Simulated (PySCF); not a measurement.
# [BH4]− (borohydride) at CISD/STO-3G

Aim: the energy change on altering one bond length of [BH4]− (borohydride) at CISD/STO-3G, from 2 runs. The job is set up through a Python script.

The calculation is run with PySCF 2.14.0.

10 further runs of the same task are left out: 1 that didn't finish, 9 set aside as unsound or not needed.

**1. The molecule**

[BH4]−: 5 atoms, total charge -1, spin state singlet. SMILES: `[BH4-]`. The shape is that of a GFN2-xTB optimisation.

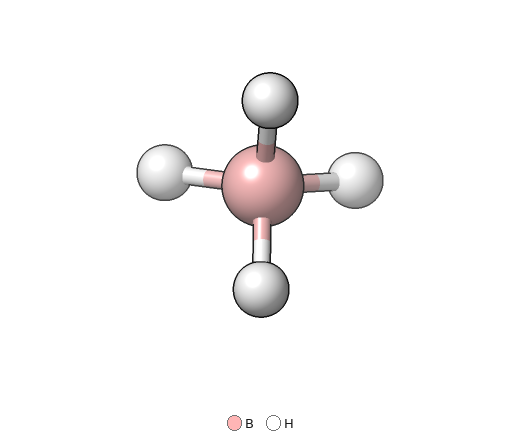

Viewed from a chosen angle; boron pink, hydrogen white.

**2. A single-point energy at CISD/STO-3G**

File start.xyz:

```xyz
5
BH4
B      0.000100     0.000170    -0.000110
H      0.683660     0.997010     0.217690
H      0.726340    -0.988490    -0.067070
H     -0.600410     0.139700    -1.063360
H     -0.809690    -0.148380     0.912850
```

File calc.py:

```python
# [BH4-]
from pyscf import gto, ci

molecule = gto.M(
    atom='start.xyz',
    verbose=3,
    basis='sto-3g',
    charge=-1,
    max_memory=1860,
)

mf = molecule.RHF()
mf.conv_tol = 1e-10
mf.kernel()
if not mf.converged:
    mf = mf.newton().run(mf.mo_coeff, mf.mo_occ)

cisd = ci.CISD(mf, frozen=1)
cisd.kernel()
e_tot = cisd.e_tot
print('Final energy', e_tot)
```

Command:

```
$ OMP_NUM_THREADS=1 python calc.py
```

The log of the run:

```text
converged SCF energy = -26.5475143503682
E(RCISD) = -26.6136109001234  E_corr = -0.06609654975520221
Final energy -26.6136109001234
```

Run time: 0.76 s. Hardware: 1 thread of Arm Neoverse V1, shared host; peak memory 0.12 GiB.

**3. The distorted shape at the same level**

File input.py:

```python
from pyscf import gto, scf, ci

mol = gto.M(
    atom='''
B     -1.033213    -1.506696    -0.329478
H      1.291930     1.884076     0.411374
H      0.339181    -3.374992    -0.456014
H     -2.168013    -1.243022    -2.338729
H     -2.563495    -1.787414     1.395767
''',
    unit='bohr',
    verbose=4,
    charge=-1,
    basis='sto-3g',
    max_memory=1860,
)

hf = scf.RHF(mol)
hf.conv_tol = 1e-10
hf.kernel()
if not hf.converged:
    hf = hf.newton().run(hf.mo_coeff, hf.mo_occ)

cisd = ci.CISD(hf, frozen=1)
cisd.kernel()
e_tot = cisd.e_tot
print('E = %.10f Eh' % e_tot)
```

Command:

```
$ OMP_NUM_THREADS=1 python input.py
```

The log of the run:

```text
PySCF version 2.14.0

[INPUT] num. atoms = 5
[INPUT] num. electrons = 10
[INPUT] charge = -1
[INPUT] spin (= nelec alpha-beta = 2S) = 0
[INPUT] symmetry False subgroup None
[INPUT] Mole.unit = bohr
[INPUT] Symbol           X                Y                Z      unit          X                Y                Z       unit  Magmom
[INPUT]  1 B     -0.546752773626  -0.797309186984  -0.174352249099 AA   -1.033213000000  -1.506696000000  -0.329478000000 Bohr   0.0
[INPUT]  2 H      0.683659914104   0.997010082841   0.217689745965 AA    1.291930000000   1.884076000000   0.411374000000 Bohr   0.0
[INPUT]  3 H      0.179486855577  -1.785968853437  -0.241312216660 AA    0.339181000000  -3.374992000000  -0.456014000000 Bohr   0.0
[INPUT]  4 H     -1.147263072578  -0.657778915072  -1.237602089318 AA   -2.168013000000  -1.243022000000  -2.338729000000 Bohr   0.0
[INPUT]  5 H     -1.356543134307  -0.945858755279   0.738608088154 AA   -2.563495000000  -1.787414000000   1.395767000000 Bohr   0.0

nuclear repulsion = 9.00064443149986
number of shells = 7
number of NR pGTOs = 27
number of NR cGTOs = 9
basis = sto-3g
ecp = {}

******** <class 'pyscf.scf.hf.RHF'> ********
method = RHF
initial guess = minao
damping factor = 0
level_shift factor = 0
DIIS = <class 'pyscf.scf.diis.CDIIS'>
diis_start_cycle = 1
diis_space = 8
diis_damp = 0
SCF conv_tol = 1e-10
SCF conv_tol_grad = None
SCF max_cycles = 50
direct_scf = True
direct_scf_tol = 1e-13
Set gradient conv threshold to 1e-05
Initial guess from minao.
init E= -25.9814281952923
  HOMO = -0.151231115089374  LUMO = 0.152656592387805  gap/eV = 8.26921
cycle= 1 E= -26.343343831808  delta_E= -0.362  |g|= 0.165  |ddm|= 2.04
  HOMO = 0.0962252411732708  LUMO = 0.575526715638417  gap/eV = 13.04246
cycle= 2 E= -26.3599247231098  delta_E= -0.0166  |g|= 0.0456  |ddm|= 0.301
  HOMO = 0.0660167768205951  LUMO = 0.574982060740478  gap/eV = 13.84965
cycle= 3 E= -26.3611007651841  delta_E= -0.00118  |g|= 0.00802  |ddm|= 0.0942
  HOMO = 0.0688483346439503  LUMO = 0.571790735931719  gap/eV = 13.68576
cycle= 4 E= -26.3611275309801  delta_E= -2.68e-05  |g|= 0.00113  |ddm|= 0.0117
  HOMO = 0.0700957877714991  LUMO = 0.57233719930533  gap/eV = 13.66668
cycle= 5 E= -26.3611284221754  delta_E= -8.91e-07  |g|= 5.4e-05  |ddm|= 0.00252
  HOMO = 0.0700261712521045  LUMO = 0.572363704848414  gap/eV = 13.66930
cycle= 6 E= -26.361128423634  delta_E= -1.46e-09  |g|= 5.17e-06  |ddm|= 9.44e-05
  HOMO = 0.0700299290842522  LUMO = 0.572358780232683  gap/eV = 13.66906
cycle= 7 E= -26.3611284236515  delta_E= -1.75e-11  |g|= 3.82e-07  |ddm|= 1.33e-05
  HOMO = 0.0700297360684612  LUMO = 0.572358732062659  gap/eV = 13.66907
Extra cycle  E= -26.3611284236516  delta_E= -8.53e-14  |g|= 1e-07  |ddm|= 6.61e-07
converged SCF energy = -26.3611284236516

******** <class 'pyscf.ci.cisd.RCISD'> ********
CISD nocc = 4, nmo = 8
frozen orbitals 1
max_cycle = 50
direct = 0
conv_tol = 1e-09
max_cycle = 50
max_space = 12
lindep = 0
nroots = 1
Init t2, MP2 energy = -0.0684983745512448
RCISD converged
E(RCISD) = -26.45955925969362  E_corr = -0.09843083604199365
E = -26.4595592597 Eh
```

Wall time 0.66 s (1 thread of Arm Neoverse V1, shared host); peak memory 0.1 GiB.

**4. Results**

Level: CISD/STO-3G, 1 core orbital frozen.

```
                                                              quantity         value
                                             first shape: total energy  -26.61361 Eh
                      first shape: HOMO energy (Hartree–Fock orbitals)      -2.19 eV
                      first shape: LUMO energy (Hartree–Fock orbitals)      28.60 eV
    first shape: HOMO–LUMO gap (to an unbound level, set by the basis)      30.79 eV
               first shape: correlation energy (1 core orbital frozen)     -66.1 mEh
                                         distorted shape: total energy  -26.45956 Eh
                  distorted shape: HOMO energy (Hartree–Fock orbitals)       1.91 eV
                  distorted shape: LUMO energy (Hartree–Fock orbitals)      15.57 eV
distorted shape: HOMO–LUMO gap (to an unbound level, set by the basis)      13.67 eV
           distorted shape: correlation energy (1 core orbital frozen)     -98.4 mEh
     energy change with the B1–H2 bond stretched from 1.228 to 2.211 Å      4.192 eV
```

**Reading.** With the B1–H2 bond stretched from 1.228 to 2.211 Å the energy rises by 4.19 eV (97 kcal/mol). The first shape isn't relaxed at this level, so the change isn't measured from a minimum. The minimal basis adds a large error of its own. Mulliken charges (first shape) of the mean-field density run from -0.23 on H5 to -0.10 on B1; they depend strongly on the basis. The HOMO (distorted shape) lies at positive energy, 1.91 eV: the electron is unbound at this level or held by a compact basis; values depend on the basis.
